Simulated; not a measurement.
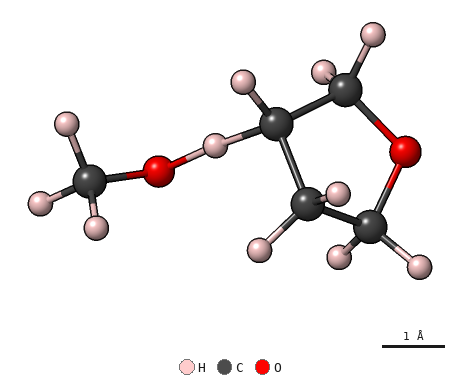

This is the input geometry for a saddle-point search of C$_{5}$H$_{11}$O$_{2}$ (multiplicity 2) (coarse preliminary run). The picture is a ball-and-stick view, seen at a tilt.

The reaction that was planned forms H1–O7 and breaks H1–C2 (atoms numbered from 1 in input order).

Level of theory: UKS PBE0-D4/def2-SVP.

Input file:
```yaml
crystal:
  periodic: [false, false, false]
  atoms:
    - {symbol: H, position_ang: [-0.503301, 0.768741, -0.002382]}
    - {symbol: C, position_ang: [0.548152, 0.155406, 0.676146]}
    - {symbol: C, position_ang: [0.463656, -1.299830, 0.297169]}
    - {symbol: C, position_ang: [1.233872, -1.294088, -1.019269]}
    - {symbol: O, position_ang: [2.270537, -0.358144, -0.827871]}
    - {symbol: C, position_ang: [1.805310, 0.674940, 0.011688]}
    - {symbol: O, position_ang: [-1.520579, 1.224921, -0.621044]}
    - {symbol: C, position_ang: [-2.612387, 1.031396, 0.201818]}
    - {symbol: H, position_ang: [0.343063, 0.451489, 1.714737]}
    - {symbol: H, position_ang: [-0.569532, -1.672199, 0.206606]}
    - {symbol: H, position_ang: [0.980271, -1.921896, 1.052229]}
    - {symbol: H, position_ang: [0.563881, -0.987410, -1.848089]}
    - {symbol: H, position_ang: [1.686784, -2.263534, -1.277323]}
    - {symbol: H, position_ang: [2.592737, 0.918847, 0.749472]}
    - {symbol: H, position_ang: [1.606311, 1.600524, -0.565604]}
    - {symbol: H, position_ang: [-2.558121, 1.575929, 1.167859]}
    - {symbol: H, position_ang: [-3.495826, 1.429934, -0.335783]}
    - {symbol: H, position_ang: [-2.834930, -0.035124, 0.419539]}
basis:
  gaussian: {orbitals: def2-SVP}
magnetization: {spin_polarized: true, initial_magnetization: 1}
hamiltonian: {xc: pbe0, dispersion: d4}
saddle:
  f_tol: 0.04
  max_steps: 70
  order_check: false
  mode_guess:
    - [-1.5523, 0.7979, -0.9721]
    - [0.7545, -0.4401, 0.4869]
    - [0.0000, 0.0000, 0.0000]
    - [0.0000, 0.0000, 0.0000]
    - [0.0000, 0.0000, 0.0000]
    - [0.0000, 0.0000, 0.0000]
    - [0.7978, -0.3578, 0.4852]
    - [0.0000, 0.0000, 0.0000]
    - [0.0000, 0.0000, 0.0000]
    - [0.0000, 0.0000, 0.0000]
    - [0.0000, 0.0000, 0.0000]
    - [0.0000, 0.0000, 0.0000]
    - [0.0000, 0.0000, 0.0000]
    - [0.0000, 0.0000, 0.0000]
    - [0.0000, 0.0000, 0.0000]
    - [0.0000, 0.0000, 0.0000]
    - [0.0000, 0.0000, 0.0000]
    - [0.0000, 0.0000, 0.0000]
```

### Where does the saddle-point search end?

The search converged after 22 steps with a largest force component of 0.0082 eV/Å and a curvature of −9.98 eV/Å² along the mode that it followed. H18 moves most after the best rigid fit: 0.31 Å. Largest moves by element: H 0.31 Å, C 0.20 Å, O 0.18 Å. Near-neighbour distances that change, for instance: H1–C2 1.394 → 1.234 Å, H1–O7 1.275 → 1.289 Å, C2–C3 1.506 → 1.511 Å, C2–C6 1.514 → 1.518 Å. Bond angles that change, for instance: H1–C2–H9 101.6° → 105.0°. The run took about 220 s of wall time on a shared GPU.

Final geometry:

```xyz
18

H    -0.3684    0.8206    0.1334
C     0.5510    0.2400    0.7158
C     0.4178   -1.2238    0.3673
C     1.0483   -1.2306   -1.0187
O     2.1286   -0.3291   -0.9285
C     1.8216    0.6778    0.0099
O    -1.3667    1.2525   -0.5575
C    -2.5201    0.9050    0.1095
H     0.4457    0.5284    1.7710
H    -0.6187   -1.5937    0.3848
H     1.0087   -1.8419    1.0672
H     0.3076   -0.8900   -1.7692
H     1.4384   -2.2108   -1.3308
H     2.6656    0.7799    0.7184
H     1.6954    1.6578   -0.4890
H    -2.6228    1.3723    1.1099
H    -3.3640    1.2756   -0.5053
H    -2.6682   -0.1902    0.2116
```

The end point in the same view:

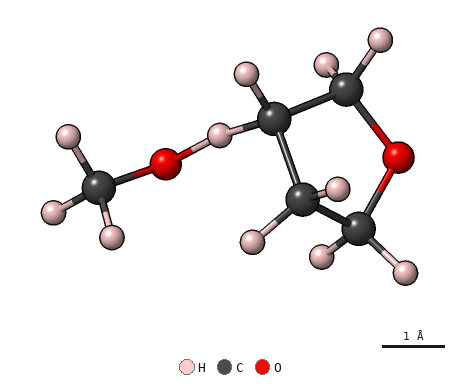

Hardware used: one NVIDIA H100 GPU, with 4 threads (processor not recorded). The GPU was shared with other jobs. The program was a development build.
